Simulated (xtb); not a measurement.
# Energy and gradient calculation of NiN2H6Cl2 (charge +1)

NiN2H6Cl2 (trans-NiCl2(NH3)2), charge +1, multiplicity 2, computed with GFN2-xTB (xtb 6.7.1).

The geometry is that of the parent species in another charge or spin state. The geometry comes from this level: GFN2-xTB.

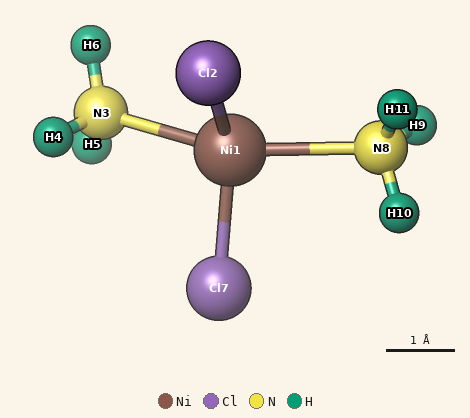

*The structure as given in the input (ball-and-stick view, seen at a tilt; atoms are numbered from 1 in the order of the input). Sticks mark near contacts.*

Bond lengths as drawn: Cl–Ni 2.07 Å, H–N 1.02 Å and N–Ni 2.22 to 2.23 Å.

## Input file (coord)
```
$coord angs
    -0.0164400    -0.0056300     0.2633200  Ni
     1.8277800    -0.0417200     1.2091900  Cl
     0.0294700     2.1614300    -0.2383400  N
     0.0684400     2.6010600     0.6813000  H
    -0.8106000     2.4882600    -0.7077200  H
     0.8462400     2.4598400    -0.7637500  H
    -1.9469500    -0.0018800     1.0173500  Cl
     0.0002800    -2.1503300    -0.3338300  N
    -0.1298400    -2.3861600    -1.3126500  H
    -0.7526100    -2.5802100     0.2020700  H
     0.8842300    -2.5446400    -0.0169400  H
$end
```

Launch command:
```bash
xtb coord --chrg 1 --uhf 1 --json --grad > coord.out 2> xtb.err
```

## Log
```
* xtb version 6.7.1
   ID    Z sym.   atoms
    1   28 Ni     1
    2   17 Cl     2, 7
    3    7 N      3, 8
    4    1 H      4-6, 9-11

           -------------------------------------------------
          |                Calculation Setup                |
           -------------------------------------------------

          program call               : xtb coord --chrg 1 --uhf 1 --json --grad
          coordinate file            : coord
          omp threads                :                     1

molecular fragmentation (1/2 indicates fragments):
11111112222
# atoms in fragment 1/2:     7     4
 fragment masses (1/2) :      146.63       17.03
CMA distance (Bohr)    :   4.986
constraining FC (au)   :  0.0500

           -------------------------------------------------
          |                 G F N 2 - x T B                 |
           -------------------------------------------------

      * Hamiltonian:
        H0-scaling (s, p, d)           1.850000    2.230000    2.230000
        zeta-weighting                 0.500000
      * Dispersion:
        s8                             2.700000
        a1                             0.520000
        a2                             5.000000
        s9                             5.000000
      * Repulsion:
        kExp                           1.500000    1.000000
        rExp                           1.000000
      * Coulomb:
        alpha                          2.000000
        third order                    shell-resolved
        anisotropic                    true
        a3                             3.000000
        a5                             4.000000
        cn-shift                       1.200000
        cn-exp                         4.000000
        max-rad                        5.000000

          ...................................................
          :                      SETUP                      :
          :.................................................:
          :  # basis functions                  44          :
          :  # atomic orbitals                  41          :
          :  # shells                           19          :
          :  # electrons                        39          :
          :  max. iterations                   250          :
          :  Hamiltonian                  GFN2-xTB          :
          :  restarted?                      false          :
          :  GBSA solvation                  false          :
          :  PC potential                    false          :
          :  electronic temp.          300.0000000     K    :
          :  accuracy                    1.0000000          :
          :  -> integral cutoff          0.2500000E+02      :
          :  -> integral neglect         0.1000000E-07      :
          :  -> SCF convergence          0.1000000E-05 Eh   :
          :  -> wf. convergence          0.1000000E-03 e    :
          :  Broyden damping             0.4000000          :
          :  net charge                          1          :
          :  unpaired electrons                  1          :
          ...................................................

 iter      E             dE          RMSdq      gap      omega  full diag
   1    -22.0214034 -0.220214E+02  0.108E+01    0.60       0.0  T
   2    -22.4381666 -0.416763E+00  0.581E+00    0.06       1.0  T
   3    -22.4862341 -0.480675E-01  0.267E+00    0.18       1.0  T
   4    -22.4933838 -0.714967E-02  0.252E+00    0.15       1.0  T
   5    -22.4973888 -0.400505E-02  0.132E+00    0.31       1.0  T
   6    -22.4990856 -0.169683E-02  0.977E-01    0.28       1.0  T
   7    -22.4994537 -0.368017E-03  0.626E-01    0.23       1.0  T
   8    -22.5009171 -0.146349E-02  0.220E-01    0.21       1.0  T
   9    -22.5009967 -0.795140E-04  0.570E-02    0.21       1.0  T
  10    -22.5010015 -0.483160E-05  0.411E-02    0.21       1.0  T
  11    -22.5010063 -0.480552E-05  0.151E-02    0.21       2.0  T
  12    -22.5010067 -0.359886E-06  0.955E-03    0.21       3.2  T
  13    -22.5010069 -0.219592E-06  0.405E-03    0.21       7.4  T
  14    -22.5010069 -0.245628E-07  0.282E-03    0.21      10.7  T
  15    -22.5010069 -0.298248E-07  0.346E-04    0.21      87.1  T
  16    -22.5010069  0.275978E-09  0.316E-04    0.21      95.4  T

   *** convergence criteria satisfied after 16 iterations ***

         #    Occupation            Energy/Eh            Energy/eV
      -------------------------------------------------------------
         1        2.0000           -1.2079353             -32.8696
       ...           ...                  ...                  ...
        14        2.0000           -0.6035316             -16.4229
        15        2.0000           -0.6033765             -16.4187
        16        2.0000           -0.5887614             -16.0210
        17        2.0000           -0.5833925             -15.8749
        18        2.0000           -0.5765975             -15.6900
        19        1.9995           -0.5694872             -15.4965
        20        0.9847           -0.5550647             -15.1041 (HOMO)
        21        0.0158           -0.5472149             -14.8905 (LUMO)
        22                         -0.2039171              -5.5489
        23                         -0.1785502              -4.8586
        24                         -0.1324728              -3.6048
        25                         -0.1320281              -3.5927
       ...                                ...                  ...
        41                          1.0657426              29.0003
      -------------------------------------------------------------
                  HL-Gap            0.0078498 Eh            0.2136 eV
             Fermi-level           -0.5567078 Eh          -15.1488 eV

 SCC (total)                   0 d,  0 h,  0 min,  0.007 sec
 SCC setup                      ...        0 min,  0.000 sec (  0.876%)
 Dispersion                     ...        0 min,  0.000 sec (  0.407%)
 classical contributions        ...        0 min,  0.000 sec (  0.188%)
 integral evaluation            ...        0 min,  0.001 sec ( 13.537%)
 iterations                     ...        0 min,  0.004 sec ( 57.792%)
 molecular gradient             ...        0 min,  0.002 sec ( 25.977%)
 printout                       ...        0 min,  0.000 sec (  1.137%)

         :::::::::::::::::::::::::::::::::::::::::::::::::::::
         ::                     SUMMARY                     ::
         :::::::::::::::::::::::::::::::::::::::::::::::::::::
         :: total energy             -22.389303238175 Eh    ::
         :: gradient norm              0.035227931169 Eh/a0 ::
         :: HOMO-LUMO gap              0.213605105147 eV    ::
         ::.................................................::
         :: SCC energy               -22.500982790460 Eh    ::
         :: -> isotropic ES            0.092163511439 Eh    ::
         :: -> anisotropic ES         -0.013187298174 Eh    ::
         :: -> anisotropic XC          0.001755444402 Eh    ::
         :: -> dispersion             -0.007050591175 Eh    ::
         :: repulsion energy           0.111679552284 Eh    ::
         :: add. restraining           0.000000000000 Eh    ::
         :: total charge               1.000000000000 e     ::
         :::::::::::::::::::::::::::::::::::::::::::::::::::::

           -------------------------------------------------
          |                Property Printout                |
           -------------------------------------------------

    * Orbital Energies and Occupations

         #    Occupation            Energy/Eh            Energy/eV
      -------------------------------------------------------------
         1        2.0000           -1.2079353             -32.8696
       ...           ...                  ...                  ...
         8        2.0000           -0.7109069             -19.3448
         9        2.0000           -0.6664690             -18.1355
        10        2.0000           -0.6471476             -17.6098
        11        2.0000           -0.6258273             -17.0296
        12        2.0000           -0.6138998             -16.7051
        13        2.0000           -0.6102288             -16.6052
        14        2.0000           -0.6035316             -16.4229
        15        2.0000           -0.6033765             -16.4187
        16        2.0000           -0.5887614             -16.0210
        17        2.0000           -0.5833925             -15.8749
        18        2.0000           -0.5765975             -15.6900
        19        1.9995           -0.5694872             -15.4965
        20        0.9847           -0.5550647             -15.1041 (HOMO)
        21        0.0158           -0.5472149             -14.8905 (LUMO)
        22                         -0.2039171              -5.5489
        23                         -0.1785502              -4.8586
        24                         -0.1324728              -3.6048
        25                         -0.1320281              -3.5927
        26                         -0.1312483              -3.5714
        27                         -0.1311861              -3.5698
        28                         -0.1310484              -3.5660
        29                         -0.1308377              -3.5603
        30                         -0.1270014              -3.4559
        31                         -0.1243667              -3.3842
       ...                                ...                  ...
        41                          1.0657426              29.0003
      -------------------------------------------------------------
                  HL-Gap            0.0078498 Eh            0.2136 eV
             Fermi-level           -0.5567078 Eh          -15.1488 eV

     #   Z          covCN         q      C6AA      α(0)
     1  28 Ni       2.547     0.054   182.144    27.847
     2  17 Cl       0.799     0.007    98.871    15.211
     3   7 N        3.055    -0.251    26.508     7.647
     4   1 H        0.860     0.245     0.905     1.490
     5   1 H        0.860     0.236     0.938     1.517
     6   1 H        0.860     0.236     0.941     1.520
     7  17 Cl       0.799     0.008    98.852    15.209
     8   7 N        3.053    -0.252    26.548     7.653
     9   1 H        0.860     0.233     0.952     1.529
    10   1 H        0.860     0.243     0.910     1.495
    11   1 H        0.860     0.242     0.917     1.500

 Mol. C6AA /au·bohr⁶  :       2414.023409
 Mol. C8AA /au·bohr⁸  :     101146.620838
 Mol. α(0) /au        :         82.616889

Wiberg/Mayer (AO) data.
largest (>0.10) Wiberg bond orders for each atom

 ---------------------------------------------------------------------------
     #   Z sym  total        # sym  WBO       # sym  WBO       # sym  WBO
 ---------------------------------------------------------------------------
     1  28 Ni   3.632 --     7 Cl   1.172     2 Cl   1.171     8 N    0.597
                             3 N    0.597
     2  17 Cl   1.537 --     1 Ni   1.171     7 Cl   0.281
     3   7 N    3.484 --     6 H    0.928     5 H    0.928     4 H    0.915
                             1 Ni   0.597
     4   1 H    0.940 --     3 N    0.915
     5   1 H    0.944 --     3 N    0.928
     6   1 H    0.944 --     3 N    0.928
     7  17 Cl   1.538 --     1 Ni   1.172     2 Cl   0.281
     8   7 N    3.485 --     9 H    0.929    11 H    0.922    10 H    0.919
                             1 Ni   0.597
     9   1 H    0.946 --     8 N    0.929
    10   1 H    0.941 --     8 N    0.919
    11   1 H    0.942 --     8 N    0.922
 ---------------------------------------------------------------------------

Topologies differ in total number of bonds
Writing topology from bond orders to xtbtopo.mol

molecular dipole:
                 x           y           z       tot (Debye)
 q only:        0.027       0.011      -0.504
   full:        0.021       0.035      -0.422       1.077
molecular quadrupole (traceless):
                xx          xy          yy          xz          yz          zz
 q only:      -10.818       0.222      21.357      -0.023       0.725     -10.539
  q+dip:      -11.874       0.247      23.174      -0.013       0.886     -11.300
   full:      -11.517       0.228      21.004      -0.086       0.764      -9.487

           -------------------------------------------------
          | TOTAL ENERGY              -22.389303238175 Eh   |
          | GRADIENT NORM               0.035227931169 Eh/α |
          | HOMO-LUMO GAP               0.213605105147 eV   |
           -------------------------------------------------

------------------------------------------------------------------------
------------------------------------------------------------------------
 total:
 *  cpu-time:     0 d,  0 h,  0 min,  0.013 sec
 * ratio c/w:     1.000 speedup
 SCF:
 *  cpu-time:     0 d,  0 h,  0 min,  0.007 sec
 * ratio c/w:     1.000 speedup
```

## Standard error
```
normal termination of xtb
```

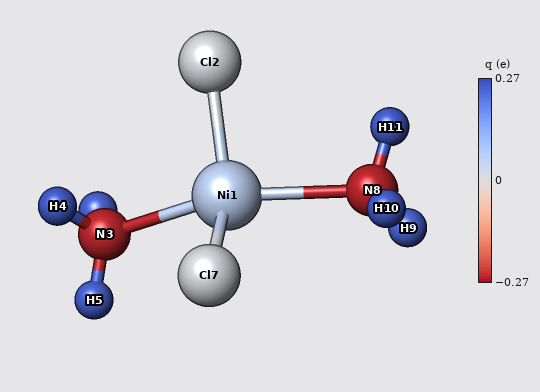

*Mulliken charges, as the colour of each atom (ball-and-stick view, seen at a tilt; atoms are numbered from 1 in the order of the input).*

By element: Ni +0.05, Cl +0.01, N −0.25 and H +0.23 to +0.24 e.

## Key numbers

- outcome: converged
- electrons treated: 39
- total energy: −22.389303 hartree
- dispersion energy: −0.007051 hartree
- basis functions: 44
- largest force: 0.938 eV/Å
- hardware: 1 thread of Intel Xeon (Granite Rapids), 128 GiB of memory available, shared host
- peak memory: 0.067 GiB
